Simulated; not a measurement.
# From PBE to G0W0: GaAs (honeycomb monolayer)

Wanted: the gap of GaAs (honeycomb monolayer) with a many-body correction, and the time that it takes.

Main program and level: unnamed code; PBE, then G0W0 on it, plane waves, PAW.

## Step 1: Starting point

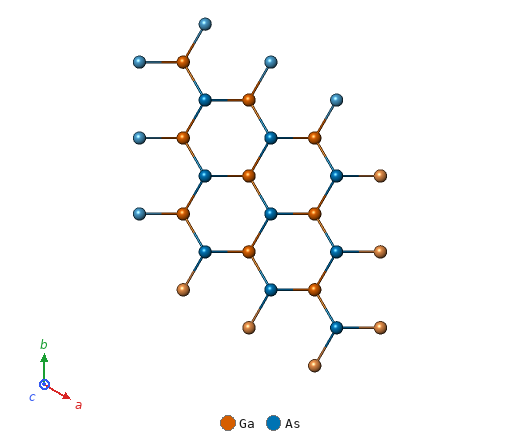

Start, viewed from above; gallium orange, arsenic blue. 3×3×1 cells are drawn. Some periodic images of atoms are drawn too.

The cell holds 2 atoms: 1 Ga and 1 As. Cell: a = 4.043 Å, b = 4.043 Å, c = 24.400 Å, α = 90.0°, β = 90.0°, γ = 120.0°. Vacuum lies along c.

Structure file:

```cif
data_structure
_symmetry_space_group_name_H-M 'P 1'
_symmetry_Int_Tables_number 1
_cell_length_a 4.0435
_cell_length_b 4.0435
_cell_length_c 24.4000
_cell_angle_alpha 90.000
_cell_angle_beta 90.000
_cell_angle_gamma 120.000
_cell_volume 345.48
loop_
_atom_site_label
_atom_site_type_symbol
_atom_site_fract_x
_atom_site_fract_y
_atom_site_fract_z
_atom_site_occupancy
Ga1 Ga 0.33333 0.66667 0.48807 1
As2 As 0.66667 0.33333 0.51193 1
```

The structure was relaxed with PBE. The runs that relaxed it are not among those shown. The Coulomb interaction is cut off across the vacuum.

## Step 2: The PBE band structure

Levels along a band path and on the mesh show where this functional puts the band edges.

This step: DFT, PBE, plane waves, PAW; PAW set soft_1.

The input, input.yaml:

```yaml
crystal:
  lattice:
    - [4.0434596899, 0.0, 0.0]
    - [-2.021729845, 3.5017388106, 0.0]
    - [0.0, 0.0, 24.4]
  atoms:
    - { symbol: Ga, position: [0.3333333333, 0.6666666667, 0.4880720305] }
    - { symbol: As, position: [0.6666666667, 0.3333333333, 0.5119279695] }
  periodic: [true, true, false]
kpoints:
  mp_grid: { grid: [6, 6, 1] }
  band_path:
    path:
      - [0, 0, 0]
      - [0.5, 0, 0]
      - [0.3333333333333, 0.3333333333333, 0]
      - [0, 0, 0]
    npoints: 10
hamiltonian:
  xc: pbe
  pseudopotentials: { kind: paw, paw: { folder: soft_1 } }
scf:
  occupations: { method: fermi_dirac, width: 0.02 }
  n_extra_bands: 4
output:
  eigenvalues: true
  write_density: true
  write_potential: true
  elf: true
  volumetric_format: npy
```

Launch:

```sh
> dft run input.yaml --threads 4 --pin off --max-ram 17510MiB --backend cpu --events-out ev --progress --plain --runs-dir out
```

Numbers of over 12 decimals in the logs are rounded to 6 here.

The log of the run:

```text
scf.n_extra_bands = 4 over 14 filled bands (N_el = 28.0): the run solves 18 bands
Engine: dft, aarch64-unknown-linux-gnu
Pseudopotentials: kind: paw
Pseudopotential: Ga, paw, valence charge 13, recommended cutoff 420 eV (normal), soft_1/Ga.paw
Pseudopotential: As, paw, valence charge 15, recommended cutoff 420 eV (normal), soft_1/As.paw
Functional definition: PBE
  parameter kappa = 0.804
  parameter beta = 0.066725
  exchange = pbe_x(kappa = kappa, mu = beta*pi^2/3)
  correlation = pbe_c(beta = beta)
Crystal: 2 atoms, lattice volume = 345.483 Å³
Basis set: ecut = 420 eV, 6789 PW (Γ)
Bands: 18, of which v1, the nominal top of the filled ones, is band 14 counted from 1 (13 counted from 0)
Symmetry: 6 space group operations
Space group: P3m1 (ITA 156), of the structure as read, at distance tolerance 7.0e-5 Å
k-points: 7 of 36 (time reversal used)
Non-local potential: Ga, projectors of the file, l = 0: 2, l = 1: 2, l = 2: 3, l = 3: 1
Non-local potential: As, projectors of the file, l = 0: 2, l = 1: 2, l = 2: 3, l = 3: 1
PAW form: soft (Blöchl's): semilocal exchange-correlation on the pseudo side does not see the compensation charge
PAW one-centre angular grid: Ga, 590 points (default); XC on 64 Gauss nodes
PAW one-centre angular grid: As, 590 points (default); XC on 64 Gauss nodes
Initial density: superposition of atomic densities (neutral atoms: chi_scale 0, normalization atom)
Initial wavefunctions: pseudopotential atomic-orbital guess
Functional: x = pbe(κ = 0.804, μ = 0.219515), c = pbe(β = 0.066725)
SCF iter   1: F=—  HF=-8639.341110 eV  |F-HF|=—  |Δ(HF+E_count)|=         —  Δρ=1.44e-2  dr2=1.22e0  ethr=3.10e-3  ⟨swp⟩=9.4  Hψ=839  notcnv=0
preconditioner: auto → Resta (q_TF=auto, 1.795 Å⁻¹)  ε∞=1.4  [insulator: Δε(μ)=1.228 eV  Ē_g=14.256 eV  σ=0.020 eV  W_gap=1.00  n_scr=18 (ndim 8)  ℏωp=8.5 eV  f_vac=0.789  D(μ)=0.00/eV (n_scr^D=0)  ε∞_Penn≈1.4  vacuum switching on, ρ_ref=1.5e-2 e/Å³]
SCF iter   2: F=—  HF=-8639.139821 eV  |F-HF|=—  |Δ(HF+E_count)|=   2.01e-1  Δρ=7.63e-3  dr2=5.01e-1  ethr=3.10e-3  ⟨swp⟩=4.6  Hψ=320  notcnv=0
SCF iter   3: F=—  HF=-8639.068646 eV  |F-HF|=—  |Δ(HF+E_count)|=   7.12e-2  Δρ=4.48e-3  dr2=1.23e-1  ethr=1.79e-3  ⟨swp⟩=4.1  Hψ=392  notcnv=0
SCF iter   4: F=—  HF=-8639.053764 eV  |F-HF|=—  |Δ(HF+E_count)|=   1.49e-2  Δρ=1.99e-3  dr2=1.85e-2  ethr=4.40e-4  ⟨swp⟩=3.4  Hψ=258  notcnv=0
SCF iter   5: F=—  HF=-8639.050138 eV  |F-HF|=—  |Δ(HF+E_count)|=   3.63e-3  Δρ=5.93e-4  dr2=9.76e-4  ethr=6.60e-5  ⟨swp⟩=3.4  Hψ=241  notcnv=0
SCF iter   6: F=—  HF=-8639.050259 eV  |F-HF|=—  |Δ(HF+E_count)|=   1.21e-4  Δρ=1.18e-4  dr2=2.69e-5  ethr=3.49e-6  ⟨swp⟩=3.1  Hψ=282  notcnv=0
SCF iter   7: F=—  HF=-8639.050279 eV  |F-HF|=—  |Δ(HF+E_count)|=   1.91e-5  Δρ=4.70e-5  dr2=4.23e-6  ethr=9.62e-8  ⟨swp⟩=2.0  Hψ=223  notcnv=0
SCF iter   8: F=—  HF=-8639.050282 eV  |F-HF|=—  |Δ(HF+E_count)|=   3.37e-6  Δρ=7.91e-6  dr2=1.62e-7  ethr=1.51e-8  ⟨swp⟩=2.7  Hψ=198  notcnv=0
SCF iter   9: F=-8639.050282 eV  HF=-8639.050282 eV  |F-HF|=1.86e-8  |Δ(HF+E_count)|=   4.51e-8  Δρ=1.98e-6  dr2=1.14e-8  ethr=3.57e-10  ⟨swp⟩=8.6  Hψ=636  notcnv=0
SCF 1 converged in 9 iterations: F = -8639.050282 eV  dr2 = 1.14e-8
  greatest PAW one-centre occupation: 0.999 electrons in one spin orbital (limit 2), on the As atom at site 1 (counted from 0), in its partial waves of l = 2
NSCF: frozen V_eff on 31 k-points
WARN: The output density's exchange-correlation potential varies sharply where the density is thin. Do not read a vacuum level from v_tot or v_xc, or from such a field of the output density. On a cell that repeats whose density bears no net charge and no dipole along the vacuum's axis use v_es (v_loc + v_h of the components); under efield.dipole_correction with no amplitude use v_es + v_field, which holds any externa [...]
SCF converged after 9 iterations
Free energy (F): -8639.050282 eV
Harris-Foulkes:  -8639.050282 eV  (|F-HF|=1.86e-8)
Internal energy: -8639.050282 eV  (E = F + TS)
E sigma→0 (E₀):  -8639.050282 eV
Fermi energy:    -4.609995 eV
--- Per-component energies (eV) ---
  E_band       = -668.097660
  E_kinetic    = 207.257155
  E_local      = -30884.700082  (includes V_loc(G=0)·N_el)
  E_nonlocal   = -487.876321
  E_hartree    = 15569.974723
  E_xc         = -132.546274
  E_vxc        = -127.920792  (∫ρ·V_xc dr)
  E_paw        = -4002.442606  (= ΣΔE_a)
  E_vpaw       = -514.800933  (= ΣTr[D̂ρ^β])
  E_aug_tail   = -0.000215  (compensation charges beyond the density's cutoff)
  E_ewald      = 11091.283338
  E_smearing   = -0.000000  (= −TS)
  E_closure    = -0.000000  (closes the sum)
  Σ components = -8639.050282   (vs F -8639.050282, Δ=0.00e0)
--- Band table (eV; the first three rows and the last of 7) ---
  k-point 0: bands = [... 10 lower, -16.2669, -7.6551, -5.2973, -5.2973, -4.0555, -1.7758 (-1.7758°), -0.2220, -0.1556]
  k-point 1: bands = [... 10 lower, -16.0136, -8.1129, -6.6628, -5.7498, -2.6767, -1.5716 (-1.5716°), -0.2182, 0.1213]
  k-point 2: bands = [... 10 lower, -15.3527, -10.0414, -6.4218, -6.2425, -2.9235, -1.9825, 0.2693, 1.1022]
  k-point 6: bands = [... 10 lower, -14.6042, -11.0866, -8.2996, -5.1784, -3.3600, 0.2690, 1.3041, 1.9688]
  ° read free of the cell's end (the report's vacuum.weakly_bound_levels)
```

The job ended after 3.4 s (4 threads of Arm Neoverse V1, shared host; peak memory 0.55 GiB; 13 s of CPU time).

In the SCF lines HF is the Harris–Foulkes energy and dr2 the Hartree energy of the density residual, in eV; the loop may stop once dr2 is under the threshold and the program's other checks hold. Hψ counts applications of the Hamiltonian.

This step gave:

```
filled bands                    : 14
gap                             : 1.123 eV
valence top at                  : K
conduction bottom at            : Γ
least direct gap                : 1.242 eV
cell height                     : 24.4 Å
thickness between outer atoms   : 0.5821 Å
ionisation potential (top face) : 5.556 eV
electron affinity (top face)    : 4.433 eV
```

Over mesh and path the gap is 1.123 eV, from k = (0.333, 0.333, 0.000) to k = Γ. The least direct gap found is 1.242 eV, at k = Γ. The program's warnings for this run: xc potential rough in thin density.

The electronic bands at the labelled points (eV, zero at the top of the highest nominally filled band):

```csv
point,band 11,band 12,band 13,band 14,band 15,band 16,band 17,band 18
Γ,-11.09,-2.48,-0.12,-0.12,1.12,3.40,4.96,5.02
M,-9.69,-5.88,-1.51,-0.50,1.76,2.70,6.35,7.13
K,-9.43,-5.91,-3.12,0.00,1.82,5.45,6.48,7.15
Γ,-11.09,-2.48,-0.12,-0.12,1.12,3.40,4.96,5.02
```

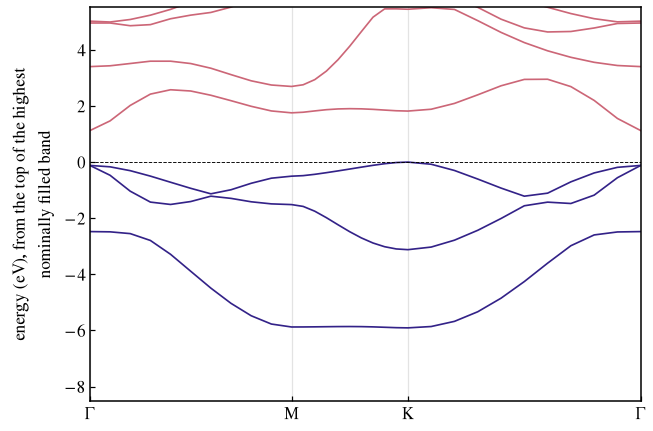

Electronic bands along the path; lines of filled and empty bands in two colours.

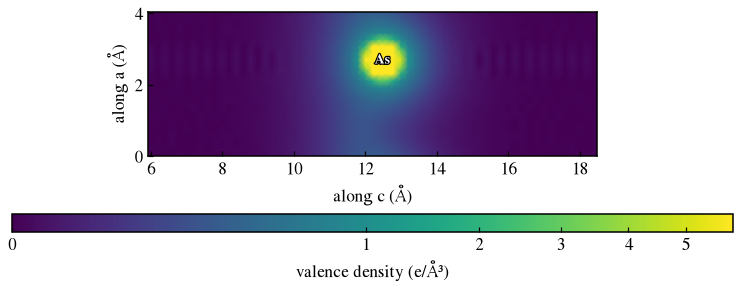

Valence density in the ca plane at fractional y = 0.333, with atoms of As within 0.2 Å of it. It is the smooth field of the valence electrons, not physical close to the nuclei. The colour scale is stretched toward low values. The far vacuum is left out of the map.

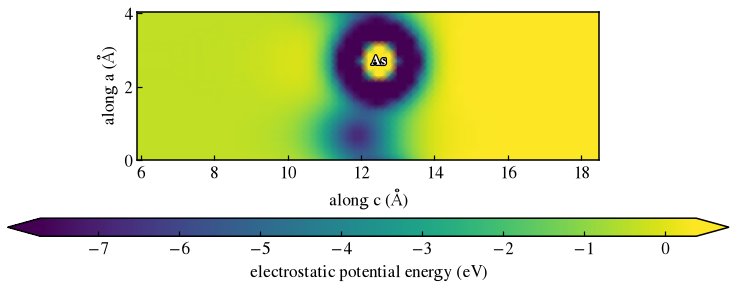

Electrostatic potential energy in the ca plane at fractional y = 0.333, with atoms of As within 0.2 Å of it. With pseudopotentials it is smooth inside the atoms' cores, unlike the true potential. The far vacuum is left out of the map.

## Step 3: G0W0 on the 6×6×1 mesh

G0W0 replaces the xc potential by a self-energy built once from the orbitals of the start. Levels are corrected in the window of bands that the input names, at points of the mesh.

This step: G0W0 on PBE, plane waves, PAW; PAW set soft_1.

input.yaml, the sections that differ from step 2:

```yaml
kpoints:
  mp_grid: { grid: [6, 6, 1] }
scf:
  occupations: { method: fixed }
  convergence: { dr2_threshold: 1.0e-10 }
gw:
  n_empty_bands: 669
  ecut_chi: 90.0
  qp_bands: [v2, c2]
  qp_kpoints: band_edges
  screening: { model: contour_deformation }
# crystal, hamiltonian: as in step 2
# output: removed
```

The log of the run:

```text
[...]
Crystal: 2 atoms, lattice volume = 345.483 Å³
Basis set: ecut = 420 eV, 6789 PW (Γ)
Bands: 18, of which v1, the nominal top of the filled ones, is band 14 counted from 1 (13 counted from 0)
Symmetry: 6 space group operations
[...]
k-points: 7 of 36 (time reversal used)
[...]
SCF iter   1: F=—  HF=-8639.341143 eV  |F-HF|=—  |Δ(HF+E_count)|=         —  Δρ=1.44e-2  dr2=1.22e0  ethr=3.10e-3  ⟨swp⟩=5.7  Hψ=611  notcnv=0  defer=12
[...]
SCF iter  12: F=-8639.050282 eV  HF=-8639.050282 eV  |F-HF|=3.27e-11  |Δ(HF+E_count)|=  2.36e-11  Δρ=1.20e-8  dr2=1.41e-12  ethr=1.00e-12  ⟨swp⟩=10.6  Hψ=595  notcnv=0
SCF 1 converged in 12 iterations: F = -8639.050282 eV  dr2 = 1.41e-12
[...]
NSCF: frozen V_eff on 7 k-points
G₀W₀ screening: q 1/7
[... further progress lines ...]
SCF converged after 12 iterations
Free energy (F): -8639.050282 eV
[...]
Internal energy: -8639.050282 eV  (E = F + TS)
E sigma→0 (E₀):  -8639.050282 eV
Fermi energy:    -5.178375 eV
[...]
--- Band table (eV; the first three rows and the last of 7) ---
  k-point 0: bands = [... 10 lower, -16.2669, -7.6550, -5.2972, -5.2972, -4.0554, -1.7757 (-1.7758°), -0.2220, -0.1556]
  k-point 1: bands = [... 10 lower, -16.0136, -8.1128, -6.6628, -5.7497, -2.6767, -1.5716 (-1.5716°), -0.2181, 0.1213]
  k-point 2: bands = [... 10 lower, -15.3526, -10.0414, -6.4218, -6.2425, -2.9234, -1.9824, 0.2694, 1.1022]
  k-point 6: bands = [... 10 lower, -14.6041, -11.0865, -8.2995, -5.1784, -3.3599, 0.2691, 1.3042, 1.9689]
  ° read free of the cell's end (the report's vacuum.weakly_bound_levels)
--- G₀W₀: contour deformation, 7 samples at zero and on the imaginary axis and 3 off it, 36 q-points, 669 empty bands' worth ---
  eigenvalues of the whole cell's RPA ε∞ on this k-mesh (on a slab, of 1 + 4πα/V) = 1.1209, 4.7748, 4.7748; static W/v taken at q = 0 is 0.453060
  bands read: the sum over 683 bands ends inside a degenerate multiplet in 1 slot, whose members it reads at an even weight; the widest, k=0: bands 683 to 684 (counted from 1) at 1/2 each
  gw.qp_kpoints: band_edges: 6 of 7 stored k-points solved, in 1 pass; an edge of the gap read off the rows below is read off those points alone
    valence top: of the k-points left out ik 4 came nearest to being solved in a further pass, in band 14 (counted from 1, as in the quasiparticle table): it holds the edge there only if its correction is more favourable than any solved in that band by at least 1.212 eV; those differ by 0.020 eV
    conduction bottom: of the k-points left out ik 4 came nearest to being solved in a further pass, in band 15 (counted from 1, as in the quasiparticle table): it holds the edge there only if its correction is more favourable than any solved in that band by at least 1.593 eV; those differ by 0.231 eV
    ik  band        ε_KS         Σx   Σc(E_QP)       V_xc       Z   E_QP_lin       E_QP  E_QP is
     0    13     -5.2972   -16.6682     1.2032   -14.8962  0.6818    -5.8948    -5.8661  root
     0    14     -5.2972   -16.6682     1.2032   -14.8962  0.6818    -5.8948    -5.8661  root
     0    15     -4.0554   -10.4245    -3.2229   -14.0950  0.6960    -3.5926    -3.6079  root
     0    16     -1.7757    -3.4024    -2.6967    -6.2098  0.7202    -1.6642    -1.6651  root
     1    13     -6.6628   -14.0435     1.8574   -11.6040  0.6309    -7.2796    -7.2448  root
     1    14     -5.7497   -16.3185     1.3471   -14.3929  0.6755    -6.3584    -6.3283  root
     1    15     -2.6767    -9.4208    -3.4567   -13.2427  0.6781    -2.3003    -2.3114  root
     1    16     -1.5716    -4.6347    -3.1041    -7.9062  0.6979    -1.4021    -1.4042  root
     2    13     -6.4218   -16.0326     1.6401   -13.8047  0.6639    -7.0445    -7.0095  root
     2    14     -6.2425   -13.4530     1.6761   -11.1994  0.6385    -6.8570    -6.8199  root
     2    15     -2.9234    -8.4961    -3.4405   -12.2517  0.6796    -2.6007    -2.6084  root
     2    16     -1.9824    -6.2483    -3.6156   -10.0703  0.6711    -1.7727    -1.7761  root
     3    13     -6.6929   -15.9464     1.7637   -13.5945  0.6581    -7.3171    -7.2811  root
     3    14     -5.6807   -13.7719     1.3404   -11.8731  0.6539    -6.2684    -6.2391  root
     3    15     -3.4230    -7.8984    -3.1428   -11.2852  0.6822    -3.1749    -3.1791  root
     3    16     -2.4827    -6.6541    -3.5603   -10.4458  0.6929    -2.2474    -2.2514  root
     5    13     -7.5535   -15.3538     2.0800   -12.7088  0.6303    -8.1529    -8.1185  root
     5    14     -5.6212   -13.6577     1.3347   -11.7506  0.6551    -6.2244    -6.1935  root
     5    15     -3.0439    -7.2984    -3.2978   -10.8235  0.6732    -2.8128    -2.8166  root
     5    16     -1.0022    -7.7694    -4.0164   -12.0757  0.6624    -0.7047    -0.7123  root
     6    13     -8.2995   -15.1015     2.5070   -12.0496  0.6143    -8.8852    -8.8444  root
     6    14     -5.1784   -14.1140     1.1870   -12.3656  0.6613    -5.7683    -5.7398  root
     6    15     -3.3599    -6.7682    -3.2794   -10.2643  0.6792    -3.1398    -3.1432  root
     6    16      0.2691    -3.8286    -3.4634    -7.3596  0.6948     0.3370     0.3366  root
```

Run time: 9.1 min. Hardware: 4 threads; peak memory 8 GiB.

Numbers from this step:

| Quantity | Value |
| --- | --- |
| bands summed | 683 |
| plane waves in the screening matrix | 679 |
| q-points in the mesh | 36 |
| G0W0 gap over the corrected points | 2.132 eV |
| k of the valence top | 0.3333, 0.3333, 0 |
| k of the conduction bottom | 0, 0, 0 |
| starting gap on the mesh | 1.123 eV |
| Z at the valence top | 0.6613 |
| Z at the conduction bottom | 0.6960 |
| least direct G0W0 gap over the corrected points | 2.258 eV |

Over 6 of 7 irreducible mesh points the G0W0 gap is 2.132 eV, from k = (0.333, 0.333, 0.000) to k = Γ. The PBE gap of this run on the mesh is 1.123 eV. The two states that bound the G0W0 gap lie that far apart at the start, so the correction of the gap is 2.132 − 1.123 = +1.009 eV.

Labels follow the order of the start: v1 is the top filled band, c1 the lowest empty one; levels that stay degenerate share a row, the window can cut a multiplet, doubted levels are not marked in this list, bands outside the window were not corrected, and the list may be a part of the corrected levels. Levels before and after the correction, in eV, zero at the valence-band top of each column:

```csv
,conduction bottom,valence top
Kohn-Sham,1.12,0.00
G0W0,2.13,0.00
```

```csv
,level,occupation,energy (eV)
Kohn-Sham,Γ v2-v1,2,-0.119
Kohn-Sham,Γ c1,0,1.123
Kohn-Sham,Γ c2,0,3.403
Kohn-Sham,(0.333 0.333 0) v2,2,-3.121
Kohn-Sham,(0.333 0.333 0) v1,2,0.000
Kohn-Sham,(0.333 0.333 0) c1,0,1.818
Kohn-Sham,(0.333 0.333 0) c2,0,5.447
G0W0,Γ v2-v1,2,-0.126
G0W0,Γ c1,0,2.132
G0W0,Γ c2,0,4.075
G0W0,(0.333 0.333 0) v2,2,-3.105
G0W0,(0.333 0.333 0) v1,2,0.000
G0W0,(0.333 0.333 0) c1,0,2.597
G0W0,(0.333 0.333 0) c2,0,6.076
```

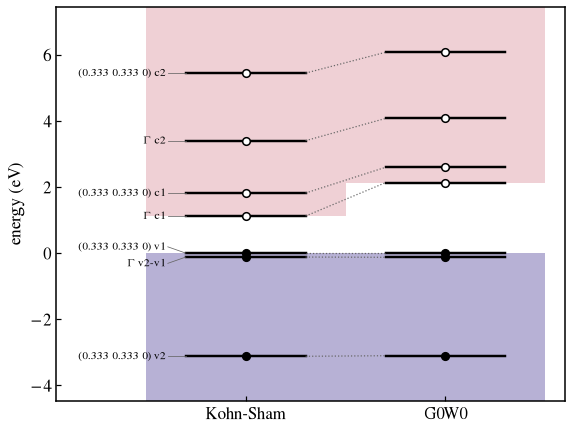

Levels before and after the correction. Shaded: valence and conduction bands. Filled marks are occupied levels, open marks empty ones.

The parts of the quasiparticle energy for the two states that bound the G0W0 gap, in eV on the run's own scale (QP = start + Σx + Σc − Vxc, with Σc at the quasiparticle energy):

```csv
edge,k,band,start,Σx,Σc,Vxc,Z,QP
valence top,"(0.333, 0.333, 0.000)",14,−5.178,−14.114,1.187,−12.366,0.661,−5.740
conduction bottom,Γ,15,−4.055,−10.425,−3.223,−14.095,0.696,−3.608
```

(Part 1 of 2 ends here.)

[Paths, hosts, dates, memory and timing lines, banners, echoed tables and standing remarks are left out of the program output.]

[Logs are printed without paths, hosts, clocks, repeated set-up lines and the standing remarks that a program may print on its own settings, such as how far it seeks lower states.]

[Runs of the session that timed out or met a known fault of the program may be left out.]

[Cells called generated may have been cut or substituted from an entry of the Crystallography Open Database or the Materials Project.]

[Hosts, paths, dates, database ids (printed as entryN), source tags and the programs' standing remarks are cut or masked in the printed files.]
